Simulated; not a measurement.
# Single-point calculation, with input and output: InClF

InClF, multiplicity 2, computed with CCSD(T)/def2-SVP, UHF, core potentials def2-SVP.

The geometry was optimised with r2SCAN/def2-SVP.

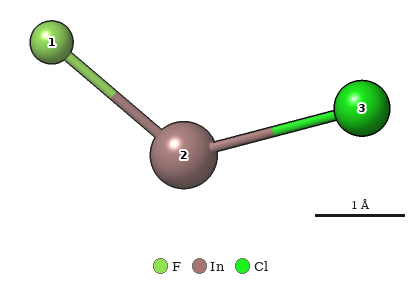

**Figure 1.** The input geometry (ball-and-stick view, seen at a tilt; atoms are numbered from 1 in the order of the input). Sticks mark near contacts.

### The input
```yaml
crystal:
  periodic: [false, false, false]
  atoms:
    - {symbol: F, position_ang: [0.242652, 1.006074, 1.718747]}
    - {symbol: In, position_ang: [0.045081, -0.021787, 0.045380]}
    - {symbol: Cl, position_ang: [-1.432434, 0.888713, -1.588627]}
basis:
  gaussian: {orbitals: def2-SVP}
total_charge: 0
magnetization: {spin_polarized: true, initial_magnetization: 1}
correlation: {method: ccsd_t, frozen_orbitals: {Cl: 5, F: 1, In: 4}}
scf: {omitted_lower_state_checks: [cluster_reference, increment]}
```

Launched with:
```bash
dft run run.yaml --threads 1 --pin off --max-ram 3480MiB --events-out events.jsonl --progress --plain --runs-dir runs
```

### Output
```
Functional definition: HF
  name "HF"
  exchange = exact_x
  correlation = 0
these checks for a lower state are left out or cut short: cluster_reference, increment
625 factors; integrals over basis functions are off by at most 3.0e-4 eV
mean field evaluation 1: about -20350.9801 eV, gradient 2.4e1 eV
mean field evaluation 2: about -20351.0434 eV, gradient 2.4e1 eV
mean field evaluation 4: about -20353.6647 eV, gradient 1.9e0 eV
mean field evaluation 8: about -20353.7605 eV, gradient 3.7e-1 eV
mean field evaluation 16: about -20353.7656 eV, gradient 6.9e-6 eV
mean field -20353.76558998 eV, -747.9870891538 hartree, gradient 6.9e-6 eV, S^2 0.759364; 0 other end points of the search recorded, 0 dependent functions left out
10 core orbitals not correlated: weight in the atoms' cores, before any rotation towards them, 1.000 or more for the frozen orbitals, at most 0.000 for the correlated occupied ones
reference -20353.76558998 eV, -747.9870891538 hartree; 14, 13 occupied and 34, 35 virtual orbitals, 625 factors
second order -10.39948938 eV of doubles, -0.00000000 eV of singles
cycle   1  -10.52759365 eV  change   -1.3e-1 eV  update   9.6e-2
cycle   2  -10.76835607 eV  change   -2.4e-1 eV  update   3.5e-2
cycle   3  -10.86504157 eV  change   -9.7e-2 eV  update   2.3e-2
cycle   4  -10.87012151 eV  change   -5.1e-3 eV  update   7.5e-3
cycle   5  -10.86415941 eV  change    6.0e-3 eV  update   3.4e-3
cycle   6  -10.86429395 eV  change   -1.3e-4 eV  update   1.5e-3
cycle   7  -10.86493914 eV  change   -6.5e-4 eV  update   7.0e-4
cycle   8  -10.86510420 eV  change   -1.7e-4 eV  update   3.3e-4
cycle   9  -10.86516529 eV  change   -6.1e-5 eV  update   1.5e-4
cycle  10  -10.86514386 eV  change    2.1e-5 eV  update   6.0e-5
cycle  11  -10.86513004 eV  change    1.4e-5 eV  update   3.1e-5
perturbative correction -0.23609811 eV, -0.0086764454 hartree
Total energy: -20364.86681812 eV, -748.3950517634 hartree
Checks for a lower state left out: cluster_reference, increment
```

### Summary

- outcome: converged
- total energy: −748.395052 hartree
- SCF energy: −747.987089 hartree
- MP2 energy: −748.369263 hartree
- CCSD energy: −748.386375 hartree
- correlation energy: −0.407963 hartree
- (T) correction: −0.008676 hartree
- basis functions: 58
- T1 diagnostic: 0.016
- ⟨S²⟩: 0.759
- SCF solution under orbital rotations: stable
- hardware: 1 thread of Arm Neoverse V2, 24 GiB of memory available, shared host
- wall time: 3.3 s
- peak memory: 0.19 GiB
